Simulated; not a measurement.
## Zn₃₃Se₃₂: geometry relaxation (part 1 of 2)

- system: Zn₃₃Se₃₂ (defect cell, 65 atoms in the cell)
- method: DFT, PBEsol, PAW, plane waves

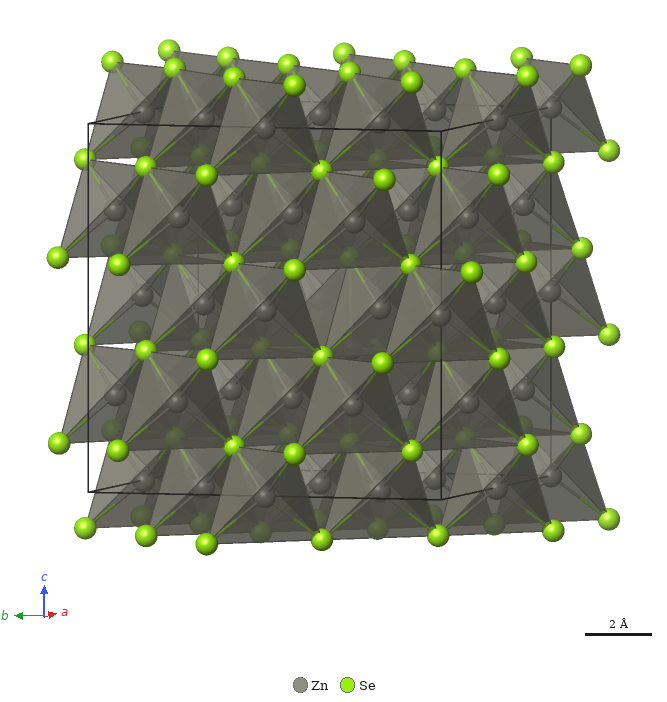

The input geometry (polyhedral view of the cell of the calculation, seen at an oblique angle; polyhedra are completed across the faces of the cell). An atom can appear more than once, as a periodic image.

## The input
```yaml
crystal:
  lattice:
    - [11.266746, 0.000000, 0.000000]
    - [0.000000, 11.266746, 0.000000]
    - [0.000000, 0.000000, 11.266746]
  atoms:
    - { symbol: Zn, position: [0.995823, 0.999011, 0.999389] }
    - { symbol: Zn, position: [0.001848, 0.003660, 0.500103] }
    - { symbol: Zn, position: [0.000678, 0.500242, 0.998218] }
    - { symbol: Zn, position: [0.001156, 0.498582, 0.503473] }
    - { symbol: Zn, position: [0.499911, 0.998477, 0.998003] }
    - { symbol: Zn, position: [0.498458, 0.002349, 0.501194] }
    - { symbol: Zn, position: [0.501241, 0.499370, 0.001790] }
    - { symbol: Zn, position: [0.500457, 0.499560, 0.500960] }
    - { symbol: Zn, position: [0.248482, 0.251881, 0.003038] }
    - { symbol: Zn, position: [0.249844, 0.251272, 0.497858] }
    - { symbol: Zn, position: [0.251275, 0.751446, 0.002073] }
    - { symbol: Zn, position: [0.248563, 0.749633, 0.499659] }
    - { symbol: Zn, position: [0.751600, 0.251253, 0.003286] }
    - { symbol: Zn, position: [0.751020, 0.250813, 0.498394] }
    - { symbol: Zn, position: [0.750994, 0.750836, 0.000447] }
    - { symbol: Zn, position: [0.752117, 0.748064, 0.502416] }
    - { symbol: Zn, position: [0.245848, 0.999789, 0.247842] }
    - { symbol: Zn, position: [0.253554, 0.003464, 0.748680] }
    - { symbol: Zn, position: [0.250961, 0.501171, 0.249983] }
    - { symbol: Zn, position: [0.248948, 0.500416, 0.750633] }
    - { symbol: Zn, position: [0.749489, 0.999448, 0.249707] }
    - { symbol: Zn, position: [0.748520, 0.999817, 0.751541] }
    - { symbol: Zn, position: [0.752186, 0.500971, 0.253567] }
    - { symbol: Zn, position: [0.746779, 0.497658, 0.749627] }
    - { symbol: Zn, position: [0.000104, 0.251007, 0.251557] }
    - { symbol: Zn, position: [0.000803, 0.246726, 0.747887] }
    - { symbol: Zn, position: [0.002239, 0.749537, 0.250062] }
    - { symbol: Zn, position: [0.997686, 0.743620, 0.751469] }
    - { symbol: Zn, position: [0.500573, 0.246740, 0.248651] }
    - { symbol: Zn, position: [0.498145, 0.247757, 0.747656] }
    - { symbol: Zn, position: [0.499104, 0.749916, 0.252074] }
    - { symbol: Zn, position: [0.499873, 0.749704, 0.751014] }
    - { symbol: Zn, position: [0.375365, 0.370517, 0.378153] }
    - { symbol: Se, position: [0.125709, 0.121953, 0.121909] }
    - { symbol: Se, position: [0.125478, 0.125226, 0.625807] }
    - { symbol: Se, position: [0.126462, 0.625725, 0.123232] }
    - { symbol: Se, position: [0.122384, 0.625443, 0.621364] }
    - { symbol: Se, position: [0.624111, 0.126109, 0.123923] }
    - { symbol: Se, position: [0.623352, 0.127275, 0.625470] }
    - { symbol: Se, position: [0.626204, 0.627010, 0.125272] }
    - { symbol: Se, position: [0.626060, 0.622086, 0.625202] }
    - { symbol: Se, position: [0.373093, 0.374782, 0.126437] }
    - { symbol: Se, position: [0.375800, 0.376477, 0.624436] }
    - { symbol: Se, position: [0.373186, 0.871103, 0.126849] }
    - { symbol: Se, position: [0.370841, 0.874875, 0.623586] }
    - { symbol: Se, position: [0.872796, 0.375865, 0.124643] }
    - { symbol: Se, position: [0.873914, 0.376116, 0.623996] }
    - { symbol: Se, position: [0.874173, 0.876272, 0.123577] }
    - { symbol: Se, position: [0.878489, 0.874827, 0.627404] }
    - { symbol: Se, position: [0.375848, 0.126184, 0.372354] }
    - { symbol: Se, position: [0.371334, 0.124127, 0.875961] }
    - { symbol: Se, position: [0.375363, 0.624968, 0.375387] }
    - { symbol: Se, position: [0.375109, 0.627757, 0.875386] }
    - { symbol: Se, position: [0.877460, 0.127540, 0.375816] }
    - { symbol: Se, position: [0.877073, 0.122330, 0.873881] }
    - { symbol: Se, position: [0.875640, 0.623802, 0.375589] }
    - { symbol: Se, position: [0.871241, 0.624190, 0.875657] }
    - { symbol: Se, position: [0.125715, 0.374583, 0.371642] }
    - { symbol: Se, position: [0.124924, 0.376867, 0.875827] }
    - { symbol: Se, position: [0.125869, 0.874737, 0.376937] }
    - { symbol: Se, position: [0.124188, 0.874656, 0.876187] }
    - { symbol: Se, position: [0.624910, 0.376027, 0.370676] }
    - { symbol: Se, position: [0.622677, 0.373903, 0.873584] }
    - { symbol: Se, position: [0.623270, 0.874114, 0.377133] }
    - { symbol: Se, position: [0.627041, 0.877339, 0.877304] }
  symmetry: { detect: false }
kpoints:
  mp_grid: { grid: [1, 1, 1], shift: [0.25, 0.25, 0.25] }
hamiltonian:
  xc: pbesol
scf:
  occupations: { method: fermi_dirac, width: 0.01 }
relax:
  f_tol: 0.03
  max_steps: 80
  escape_saddle: false
  adjacent_minimum: "off"
output:
  forces: true
  eigenvalues: true
  populations: true
  write_density: true
  write_potential: true
  elf: true
  volumetric_format: npy
```

Command:
```bash
dft run in.yaml --threads 4 --pin off --max-ram 42750MiB --runs-dir r --events-out ev --progress --plain --backend cuda --devices 0, --max-vram 37GiB
```

## What the program printed
```
Pseudopotentials: kind: paw
Functional definition: PBEsol
  exchange = pbesol_x
  correlation = pbesol_c
Crystal: 65 atoms, lattice volume = 1430.196 Å³
Basis set: ecut = 420 eV, 28017 PW (Γ), exchange–correlation on 160×160×160 points (8 copies of the dense FFT grid, shifted against one another)
Bands: 545, of which v1, the nominal top of the filled ones, is band 454 counted from 1 (453 counted from 0)
Symmetry: 1 space group operations
k-points: 1
Non-local potential: Zn, projectors of the file, l = 0: 2, l = 1: 2, l = 2: 3, l = 3: 1
Non-local potential: Se, projectors of the file, l = 0: 2, l = 1: 2, l = 2: 3, l = 3: 1
PAW form: soft (Blöchl's): semilocal exchange-correlation on the pseudo side does not see the compensation charge
PAW frozen core: Zn, regenerated for the run's functional, and the local potential with it (the file was generated under x = pbe(κ = 0.804, μ = 0.2195149727645171), c = pbe(β = 0.06672455060314922))
PAW frozen core: Se, regenerated for the run's functional, and the local potential with it (the file was generated under x = pbe(κ = 0.804, μ = 0.2195149727645171), c = pbe(β = 0.06672455060314922))
PAW one-centre angular grid: Zn, 590 points (default); XC on 64 Gauss nodes
PAW one-centre angular grid: Se, 590 points (default); XC on 64 Gauss nodes
Initial density: superposition of atomic densities (neutral atoms: chi_scale 0, normalization atom), corrected by the library's trained network
Initial wavefunctions: pseudopotential atomic-orbital guess
Functional: x = pbesol(κ = 0.804, μ = 0.12345679012345678), c = pbesol(β = 0.046)
SCF iter   1: F=—  HF=-281884.239279 eV  |F-HF|=—  |Δ(HF+E_count)|=         —  Δρ=5.08e-3  dr2=7.49e-1  ethr=1.77e-3  ⟨swp⟩=6.0  Hψ=2124  notcnv=0
preconditioner: auto → Resta (q_TF=auto, 2.529 Å⁻¹)  ε∞=5.7  [insulator: Δε(μ)=0.986 eV  Ē_g=10.934 eV  σ=0.010 eV  W_gap=1.00  n_scr=388 (ndim 8)  ℏωp=23.8 eV  f_vac=0.111  D(μ)=0.00/eV (n_scr^D=0)  ε∞_Penn≈5.7]
SCF iter   2: F=—  HF=-281884.070606 eV  |F-HF|=—  |Δ(HF+E_count)|=   1.69e-1  Δρ=2.35e-3  dr2=1.56e-1  ethr=8.24e-5  ⟨swp⟩=3.0  Hψ=928  notcnv=0  defer=84
SCF iter   3: F=—  HF=-281884.042403 eV  |F-HF|=—  |Δ(HF+E_count)|=   2.82e-2  Δρ=1.60e-3  dr2=3.65e-2  ethr=1.72e-5  ⟨swp⟩=3.0  Hψ=759  notcnv=0  defer=84
SCF iter   4: F=—  HF=-281884.032226 eV  |F-HF|=—  |Δ(HF+E_count)|=   1.02e-2  Δρ=5.21e-4  dr2=5.73e-3  ethr=4.02e-6  ⟨swp⟩=2.0  Hψ=730  notcnv=0  defer=84
SCF iter   5: F=—  HF=-281884.030045 eV  |F-HF|=—  |Δ(HF+E_count)|=   2.18e-3  Δρ=1.87e-4  dr2=7.01e-4  ethr=6.31e-7  ⟨swp⟩=2.0  Hψ=838  notcnv=0  defer=84
SCF iter   6: F=—  HF=-281884.030343 eV  |F-HF|=—  |Δ(HF+E_count)|=   2.99e-4  Δρ=1.05e-4  dr2=1.85e-4  ethr=7.72e-8  ⟨swp⟩=2.0  Hψ=760  notcnv=0  defer=84
SCF iter   7: F=—  HF=-281884.030357 eV  |F-HF|=—  |Δ(HF+E_count)|=   1.42e-5  Δρ=7.18e-5  dr2=5.34e-5  ethr=2.04e-8  ⟨swp⟩=3.0  Hψ=891  notcnv=0  defer=84
SCF iter   8: F=-281884.030375 eV  HF=-281884.030371 eV  |F-HF|=3.30e-6  |Δ(HF+E_count)|=   1.40e-5  Δρ=1.99e-5  dr2=6.19e-6  ethr=2.48e-9  ⟨swp⟩=17.0  Hψ=6915  notcnv=0
SCF 1 converged in 8 iterations: F = -281884.030375 eV  dr2 = 6.19e-6
  greatest PAW one-centre occupation: 1.000 electrons in one spin orbital (limit 2), on the Se atom at site 42 (counted from 0), in its partial waves of l = 2
relax step   1: F+E_penalty+E_count = -281884.03037465 eV  Δ(F+E_penalty+E_count) = +0.000e0 eV  max|allowed force component| = 1.154e0 eV/Å  Δτ_max = 0.0000 Å  (8 SCF iters, dr2 threshold 2.25e-5 eV, accepted)
Initial density: handed on by an earlier stage of this run
Initial wavefunctions: those handed on with the density
iter 1 solved again at ethr=3.20e-5 eV; its pass at ethr=3.10e-3 eV (dr2=2.91e-1 eV) is discarded
SCF iter   1: F=—  HF=-281884.791567 eV  |F-HF|=—  |Δ(HF+E_count)|=         —  Δρ=5.58e-3  dr2=2.95e-1  ethr=3.20e-5  ⟨swp⟩=1.0  Hψ=1868  notcnv=0  defer=84
preconditioner: auto → Resta (q_TF=auto, 2.529 Å⁻¹)  ε∞=5.7  [insulator: Δε(μ)=0.988 eV  Ē_g=10.960 eV  σ=0.010 eV  W_gap=1.00  n_scr=388 (ndim 8)  ℏωp=23.8 eV  f_vac=0.101  D(μ)=0.00/eV (n_scr^D=0)  ε∞_Penn≈5.7]
SCF iter   2: F=—  HF=-281884.709022 eV  |F-HF|=—  |Δ(HF+E_count)|=   8.25e-2  Δρ=2.70e-3  dr2=5.83e-2  ethr=3.20e-5  ⟨swp⟩=2.0  Hψ=730  notcnv=0  defer=84
SCF iter   3: F=—  HF=-281884.695786 eV  |F-HF|=—  |Δ(HF+E_count)|=   1.32e-2  Δρ=9.14e-4  dr2=7.41e-3  ethr=6.42e-6  ⟨swp⟩=3.0  Hψ=1069  notcnv=0  defer=84
SCF iter   4: F=—  HF=-281884.692933 eV  |F-HF|=—  |Δ(HF+E_count)|=   2.85e-3  Δρ=3.20e-4  dr2=1.48e-3  ethr=8.16e-7  ⟨swp⟩=2.0  Hψ=730  notcnv=0  defer=84
SCF iter   5: F=—  HF=-281884.693121 eV  |F-HF|=—  |Δ(HF+E_count)|=   1.88e-4  Δρ=8.74e-5  dr2=1.43e-4  ethr=1.63e-7  ⟨swp⟩=2.0  Hψ=739  notcnv=0  defer=84
SCF iter   6: F=-281884.693068 eV  HF=-281884.693155 eV  |F-HF|=8.73e-5  |Δ(HF+E_count)|=   3.40e-5  Δρ=7.14e-5  dr2=5.31e-5  ethr=9.16e-9  ⟨swp⟩=16.0  Hψ=7356  notcnv=0
SCF 2 converged in 6 iterations: F = -281884.693068 eV  dr2 = 5.31e-5
  greatest PAW one-centre occupation: 1.000 electrons in one spin orbital (limit 2), on the Se atom at site 57 (counted from 0), in its partial waves of l = 2
relax step   2: F+E_penalty+E_count = -281884.69306797 eV  Δ(F+E_penalty+E_count) = -6.627e-1 eV  max|allowed force component| = 3.142e-1 eV/Å  Δτ_max = 0.1107 Å  (6 SCF iters, dr2 threshold 8.32e-5 eV, accepted)
SCF iter   1: F=—  HF=-281884.815019 eV  |F-HF|=—  |Δ(HF+E_count)|=         —  Δρ=3.39e-3  dr2=1.06e-1  ethr=9.74e-5  ⟨swp⟩=5.0  Hψ=1116  notcnv=0  defer=84
preconditioner: auto → Resta (q_TF=auto, 2.529 Å⁻¹)  ε∞=5.7  [insulator: Δε(μ)=0.958 eV  Ē_g=10.954 eV  σ=0.010 eV  W_gap=1.00  n_scr=388 (ndim 8)  ℏωp=23.8 eV  f_vac=0.100  D(μ)=0.00/eV (n_scr^D=0)  ε∞_Penn≈5.7]
relax step   3: F+E_penalty+E_count = -281884.77558644 eV  Δ(F+E_penalty+E_count) = -8.252e-2 eV  max|allowed force component| = 4.613e-2 eV/Å  Δτ_max = 0.0675 Å  (6 SCF iters, dr2 threshold 6.17e-6 eV, accepted)
preconditioner: auto → Resta (q_TF=auto, 2.529 Å⁻¹)  ε∞=5.7  [insulator: Δε(μ)=0.957 eV  Ē_g=10.954 eV  σ=0.010 eV  W_gap=1.00  n_scr=388 (ndim 8)  ℏωp=23.8 eV  f_vac=0.101  D(μ)=0.00/eV (n_scr^D=0)  ε∞_Penn≈5.7]
SCF 4 converged in 8 iterations: F = -281884.776786 eV  dr2 = 6.30e-8
relax step   4: F+E_penalty+E_count = -281884.77678647 eV  Δ(F+E_penalty+E_count) = -1.200e-3 eV  max|allowed force component| = 3.504e-2 eV/Å  Δτ_max = 0.0240 Å  (8 SCF iters, accepted)
SCF iter   1: F=—  HF=-281884.778396 eV  |F-HF|=—  |Δ(HF+E_count)|=         —  Δρ=8.92e-4  dr2=7.28e-3  ethr=8.02e-6  ⟨swp⟩=4.0  Hψ=1015  notcnv=0  defer=84
preconditioner: auto → Resta (q_TF=auto, 2.529 Å⁻¹)  ε∞=5.7  [insulator: Δε(μ)=0.950 eV  Ē_g=10.953 eV  σ=0.010 eV  W_gap=1.00  n_scr=388 (ndim 8)  ℏωp=23.8 eV  f_vac=0.101  D(μ)=0.00/eV (n_scr^D=0)  ε∞_Penn≈5.7]
SCF iter   2: F=—  HF=-281884.775328 eV  |F-HF|=—  |Δ(HF+E_count)|=   3.07e-3  Δρ=4.28e-4  dr2=1.43e-3  ethr=8.01e-7  ⟨swp⟩=2.0  Hψ=894  notcnv=0  defer=84
SCF iter   3: F=—  HF=-281884.776136 eV  |F-HF|=—  |Δ(HF+E_count)|=   8.08e-4  Δρ=6.84e-5  dr2=4.43e-5  ethr=1.58e-7  ⟨swp⟩=2.0  Hψ=920  notcnv=0  defer=84
SCF iter   4: F=—  HF=-281884.776389 eV  |F-HF|=—  |Δ(HF+E_count)|=   2.53e-4  Δρ=5.30e-5  dr2=2.58e-5  ethr=4.88e-9  ⟨swp⟩=3.0  Hψ=908  notcnv=0  defer=84
SCF iter   5: F=—  HF=-281884.776378 eV  |F-HF|=—  |Δ(HF+E_count)|=   1.16e-5  Δρ=1.10e-5  dr2=1.63e-6  ethr=2.85e-9  ⟨swp⟩=3.0  Hψ=724  notcnv=0  defer=84
SCF iter   6: F=—  HF=-281884.776377 eV  |F-HF|=—  |Δ(HF+E_count)|=   4.10e-7  Δρ=3.59e-6  dr2=2.97e-7  ethr=1.80e-10  ⟨swp⟩=2.0  Hψ=895  notcnv=0  defer=84
SCF iter   7: F=-281884.776377 eV  HF=-281884.776377 eV  |F-HF|=1.66e-8  |Δ(HF+E_count)|=   7.22e-8  Δρ=1.73e-6  dr2=5.64e-8  ethr=1.10e-11  ⟨swp⟩=17.0  Hψ=6122  notcnv=0
SCF 5 converged in 7 iterations: F = -281884.776377 eV  dr2 = 5.64e-8
  greatest PAW one-centre occupation: 1.000 electrons in one spin orbital (limit 2), on the Se atom at site 61 (counted from 0), in its partial waves of l = 2
relax step   5: F+E_penalty+E_count = -281884.77637721 eV  Δ(F+E_penalty+E_count) = +4.093e-4 eV  max|allowed force component| = 3.732e-2 eV/Å  Δτ_max = 0.0198 Å  (7 SCF iters, rejected (line search))
SCF iter   1: F=—  HF=-281884.779463 eV  |F-HF|=—  |Δ(HF+E_count)|=         —  Δρ=7.48e-4  dr2=5.03e-3  ethr=5.52e-6  ⟨swp⟩=4.0  Hψ=945  notcnv=0  defer=84
preconditioner: auto → Resta (q_TF=auto, 2.529 Å⁻¹)  ε∞=5.7  [insulator: Δε(μ)=0.964 eV  Ē_g=10.952 eV  σ=0.010 eV  W_gap=1.00  n_scr=388 (ndim 8)  ℏωp=23.8 eV  f_vac=0.101  D(μ)=0.00/eV (n_scr^D=0)  ε∞_Penn≈5.7]
SCF iter   2: F=—  HF=-281884.777073 eV  |F-HF|=—  |Δ(HF+E_count)|=   2.39e-3  Δρ=3.60e-4  dr2=1.01e-3  ethr=5.54e-7  ⟨swp⟩=2.0  Hψ=1065  notcnv=0  defer=84
SCF iter   3: F=—  HF=-281884.778032 eV  |F-HF|=—  |Δ(HF+E_count)|=   9.59e-4  Δρ=6.32e-5  dr2=3.89e-5  ethr=1.11e-7  ⟨swp⟩=2.0  Hψ=919  notcnv=0  defer=84
SCF iter   4: F=—  HF=-281884.778224 eV  |F-HF|=—  |Δ(HF+E_count)|=   1.92e-4  Δρ=4.28e-5  dr2=1.82e-5  ethr=4.29e-9  ⟨swp⟩=3.0  Hψ=895  notcnv=0  defer=84
SCF iter   5: F=—  HF=-281884.778218 eV  |F-HF|=—  |Δ(HF+E_count)|=   5.62e-6  Δρ=8.06e-6  dr2=1.28e-6  ethr=2.00e-9  ⟨swp⟩=2.0  Hψ=723  notcnv=0  defer=84
SCF iter   6: F=—  HF=-281884.778218 eV  |F-HF|=—  |Δ(HF+E_count)|=   1.08e-7  Δρ=3.16e-6  dr2=2.58e-7  ethr=1.41e-10  ⟨swp⟩=2.0  Hψ=895  notcnv=0  defer=84
SCF iter   7: F=-281884.778218 eV  HF=-281884.778218 eV  |F-HF|=4.23e-8  |Δ(HF+E_count)|=   5.15e-8  Δρ=2.12e-6  dr2=6.62e-8  ethr=1.10e-11  ⟨swp⟩=14.0  Hψ=5290  notcnv=0
SCF 6 converged in 7 iterations: F = -281884.778218 eV  dr2 = 6.62e-8
  greatest PAW one-centre occupation: 1.000 electrons in one spin orbital (limit 2), on the Se atom at site 51 (counted from 0), in its partial waves of l = 2
relax step   6: F+E_penalty+E_count = -281884.77821806 eV  Δ(F+E_penalty+E_count) = -1.432e-3 eV  max|allowed force component| = 8.581e-3 eV/Å  Δτ_max = 0.0096 Å  (7 SCF iters, accepted)
```

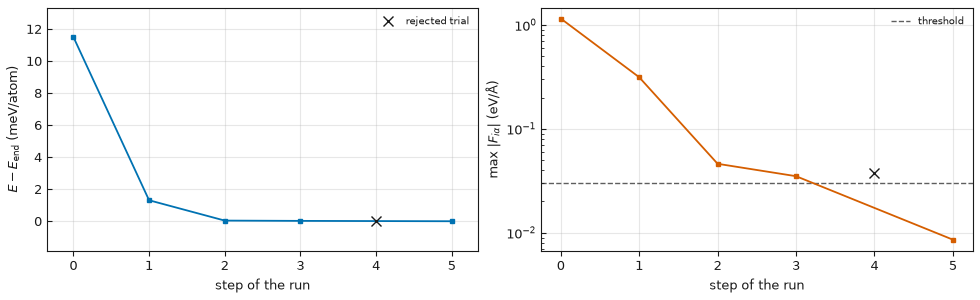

Progress of the relaxation, step by step (the first geometry is step 0 here and step 1 in the log).

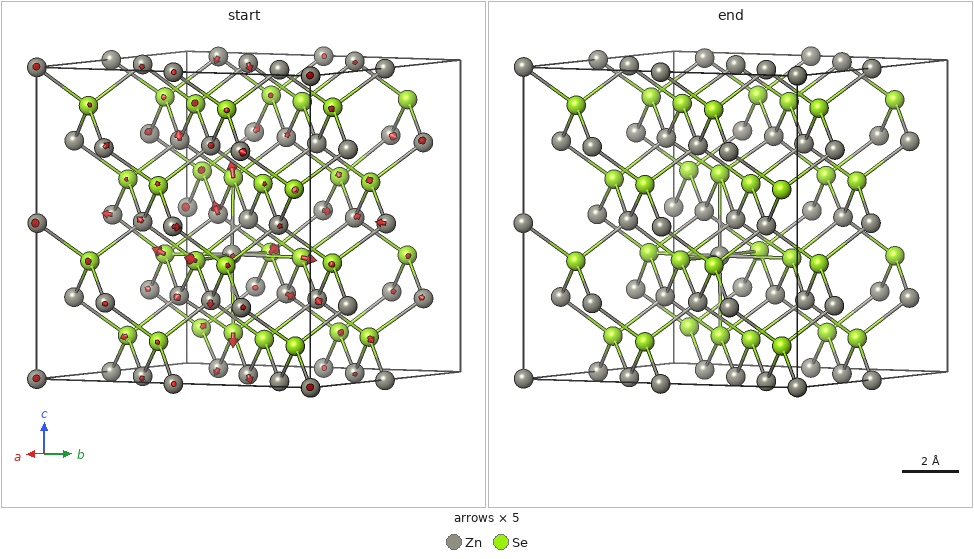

Before (left) and after (right) the relaxation, at one scale (ball-and-stick view of the cell of the calculation, seen at an oblique angle). The red arrows give the displacements, magnified 5 times. Se43 moves most: 0.14 Å. Largest moves by element: Se 0.14 Å, Zn 0.12 Å. The cell doesn't change. Among the contacts that change: Zn33–Se43 2.776 → 2.959 Å, Zn33–Se62 2.814 → 2.959 Å, Zn33–Se50 2.754 → 2.893 Å, Zn29–Se50 2.400 → 2.535 Å. Among the angles that change: Zn23–Se62–Zn33 128.7° → 123.5°, Zn14–Se62–Zn23 108.2° → 112.9°, Zn25–Se58–Zn33 126.4° → 122.5°. After 5 geometry steps the energy has fallen by 11.5 meV per atom. The largest force component goes from 1.2 to 0.0086 eV/Å. The line search rejected the trial step at point 4 (counted from 0) and went back. (Atoms are counted from 1 in the order of the input.)

Cost: the PBEsol relaxation behind this (65 atoms in its input) took 10 s (wall time) on one NVIDIA H100 GPU, with 4 threads of AMD EPYC 7R13. The host was shared with other jobs. The program was a development build.
